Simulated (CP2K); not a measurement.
**AM1 run of BF2 (SMILES F[B]F)**

Aim: the vertical ionisation energy of BF2 at AM1, from 2 runs. 

The calculation is run with CP2K 2026.2.

### Step 1. The structure to begin with

BF2 has 3 atoms, charge 0, and is taken as a doublet. SMILES: `F[B]F`. Geometry: relaxed at PBE0-D4/def2-TZVP.

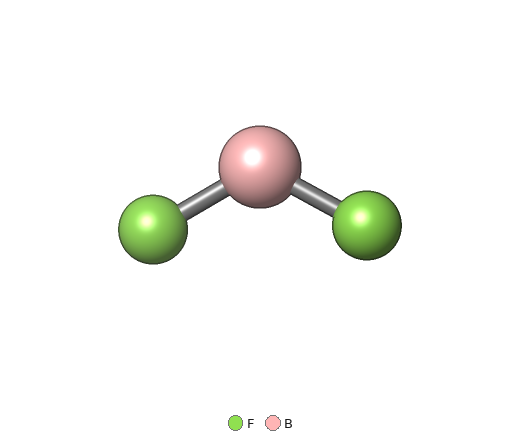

Viewed from a chosen angle; fluorine green, boron pink.

### Step 2. A single-point energy at AM1

qs.inp

```
&global
  project qs
  run_type ENERGY
  print_level MEDIUM
&end global

&force_eval
  method Quickstep
  &dft
    multiplicity 2
    uks T
    &qs
      method AM1
      eps_default 1.0E-10
      &se
        &coulomb
          cutoff [angstrom] 50
          rc_range [angstrom] 0
        &end coulomb
        &exchange
          cutoff [angstrom] 50
          rc_range [angstrom] 0
        &end exchange
      &end se
    &end qs
    &poisson
      periodic NONE
      poisson_solver ANALYTIC
    &end poisson
    &scf
      scf_guess ATOMIC
      eps_scf 1.0E-07
      max_scf 50
      &ot
        minimizer DIIS
        preconditioner FULL_ALL
      &end ot
      &outer_scf
        eps_scf 1.0E-07
        max_scf 10
      &end outer_scf
    &end scf
    &print
      &moments
        periodic F
        reference COM
        max_moment 1
      &end moments
      &mo_cubes
        nlumo 1
        nhomo -1
        write_cube F
      &end mo_cubes
      &hirshfeld OFF
      &end hirshfeld
    &end print
  &end dft
  &subsys
    &cell
      abc 17.3 17.8 16.5
      periodic NONE
    &end cell
    &coord
      SCALED T
      F    0.53803468   0.44991011   0.51494848
      B    0.52450289   0.52208989   0.51623939
      F    0.46196532   0.55008989   0.48376061
    &end coord
  &end subsys
&end force_eval
```

Command:

```console
$ OMP_NUM_THREADS=1 cp2k.psmp -i qs.inp > qs.out 2>&1
```

The log of the run:

```text
CP2K| version string:                                       CP2K version 2026.2
[...]
 GLOBAL| Method name                                                        CP2K
[...]
 GLOBAL| Run type                                                         ENERGY
[...]
                             - Atoms:                                          3
[...]
                             - Spherical basis functions:                     12
[...]
 Number of electrons:                                                          9
[...]
     1 OT DIIS     0.15E+00    0.0     0.20898040       -36.1151801407 -3.61E+01
[...]
    26 OT DIIS     0.15E+00    0.0     0.00000010       -38.2887778388 -1.51E-12
  *** SCF run converged in    26 steps ***
  Core-core repulsion energy [eV]:                            665.30583549227720
  Core Hamiltonian energy [eV]:                             -1738.90243084171925
  Two-electron integral energy [eV]:                           63.41192835695523
  Electronic energy [eV]:                                   -1707.19646666324161
  Total energy [eV]:                                        -1041.89063117096430
  Atomic reference energy [eV]:                              1035.82123520741993
  Heat of formation [kcal/mol]:                              -139.96360701734335
[...]
 SE_DIPOLE| Moment [Debye]         -0.20893643      -0.19350888      -0.13728273
 SE_DIPOLE| Derivative [a.u.]       0.00000000       0.00000000       0.00000000
 *** WARNING in qs_scf_post_se.F:140 :: Printing of MO cube files not ***
 *** implemented for Semi-Empirical method.                           ***
 ENERGY| Total FORCE_EVAL ( QS ) energy [hartree]            -38.288777838835706
[...]
```

Run time: 0.9 s. Hardware: 1 thread of Arm Neoverse N1, shared host; peak memory 0.17 GiB.

### Step 3. The singlet cation, same level

calc.inp

```
&FORCE_EVAL
  METHOD Quickstep
  &DFT
    CHARGE 1
    MULTIPLICITY 1
    &QS
      METHOD AM1
      EPS_DEFAULT 1.0E-10
      &SE
        &COULOMB
          CUTOFF [angstrom] 50
          RC_RANGE [angstrom] 0
        &END COULOMB
        &EXCHANGE
          CUTOFF [angstrom] 50
          RC_RANGE [angstrom] 0
        &END EXCHANGE
      &END SE
    &END QS
    &POISSON
      PERIODIC NONE
      POISSON_SOLVER ANALYTIC
    &END POISSON
    &SCF
      SCF_GUESS ATOMIC
      EPS_SCF 1.0E-07
      MAX_SCF 50
      &OT ON
        MINIMIZER DIIS
        PRECONDITIONER FULL_ALL
      &END OT
      &OUTER_SCF
        EPS_SCF 1.0E-07
        MAX_SCF 10
      &END OUTER_SCF
    &END SCF
    &PRINT
      &MOMENTS
        PERIODIC F
        REFERENCE COM
        MAX_MOMENT 1
      &END MOMENTS
      &MO_CUBES
        NLUMO 1
        NHOMO -1
        WRITE_CUBE F
      &END MO_CUBES
      &HIRSHFELD OFF
      &END HIRSHFELD
    &END PRINT
  &END DFT
  &SUBSYS
    &CELL
      ABC [angstrom] 17.3 17.8 16.5
      PERIODIC NONE
    &END CELL
    &COORD
      SCALED T
      F    0.53803468   0.44991011   0.51494848
      B    0.52450289   0.52208989   0.51623939
      F    0.46196532   0.55008989   0.48376061
    &END COORD
  &END SUBSYS
&END FORCE_EVAL

&GLOBAL
  PROJECT_NAME calc
  RUN_TYPE ENERGY
  PRINT_LEVEL MEDIUM
&END GLOBAL
```

Command:

```console
$ OMP_NUM_THREADS=1 cp2k.psmp -i calc.inp -o calc.out
```

The log of the run:

```text
CP2K| version string:                                       CP2K version 2026.2
[...]
 GLOBAL| Method name                                                        CP2K
[...]
 GLOBAL| Run type                                                         ENERGY
[...]
                             - Atoms:                                          3
[...]
                             - Spherical basis functions:                     12
[...]
 Number of electrons:                                                         16
[...]
     1 OT DIIS     0.15E+00    0.0     0.43991725       -35.5728479935 -3.56E+01
[...]
    21 OT DIIS     0.15E+00    0.0     0.00000009       -37.9119071078 -3.13E-13
  *** SCF run converged in    21 steps ***
  Core-core repulsion energy [eV]:                            665.30583549227720
  Core Hamiltonian energy [eV]:                             -1681.06995641221806
  Two-electron integral energy [eV]:                          -31.74267224990818
  Electronic energy [eV]:                                   -1696.94129253717210
  Total energy [eV]:                                        -1031.63545704489479
  Atomic reference energy [eV]:                              1035.82123520741993
  Heat of formation [kcal/mol]:                                96.52634517839095
[...]
 SE_DIPOLE| Moment [Debye]         -1.84136139      -1.70785829      -1.21018168
 SE_DIPOLE| Derivative [a.u.]       0.00000000       0.00000000       0.00000000
 *** WARNING in qs_scf_post_se.F:140 :: Printing of MO cube files not ***
 *** implemented for Semi-Empirical method.                           ***
 ENERGY| Total FORCE_EVAL ( QS ) energy [hartree]            -37.911907107816319
[...]
```

Wall time 0.61 s (1 thread of Arm Neoverse N1, shared host); peak memory 0.17 GiB.

### Step 4. Results

At AM1:

| quantity | value |
| --- | --- |
| doublet BF2: total energy | -38.28878 Eh |
| doublet BF2: dipole moment | 0.32 D |
| doublet BF2: heat of formation | -140.0 kcal/mol |
| singlet cation: total energy | -37.91191 Eh |
| singlet cation: heat of formation | 96.5 kcal/mol |
| vertical ionisation energy (to the singlet cation) | 10.255 eV |

What this shows: The vertical ionisation energy comes to 10.26 eV (236 kcal/mol). Only the singlet of the ionised species was computed; a triplet could lie lower.
